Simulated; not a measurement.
# Band structure of puckered GeS 3 layers

Puckered GeS 3 layers, with a = 4.289 Å and b = 3.702 Å in the plane. These bands were taken from a PBE calculation by the program (a plane-wave cutoff of 420 eV and 10 × 12 × 1 k-points). Zero is the top of the valence band.

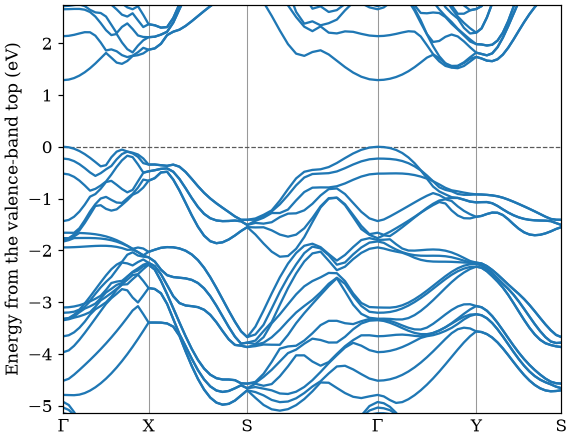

Both band edges lie at Γ on this path. The gap is 1.29 eV and direct on this path, to within 0.01 eV. Gaps from PBE tend to fall short of measured ones, often by a third or more. Spin–orbit coupling isn't included.

| point | highest filled (eV) | lowest empty (eV) | difference (eV) |
| --- | --- | --- | --- |
| Γ | 0.00 | 1.29 | 1.29 |
| X | −0.34 | 1.87 | 2.22 |
| S | −1.41 | 3.14 | 4.55 |
| Y | −0.92 | 1.74 | 2.66 |

Some of these levels lie outside the frame of the plot.

Run time: 2.4 min on 4 threads of Intel Xeon at 2.50GHz (Skylake/Cascade Lake), shared host (SCF, bands and DOS, PBE-D3(BJ), GeS, 12 atoms, k-mesh 10×12×1, cutoff 420 eV).
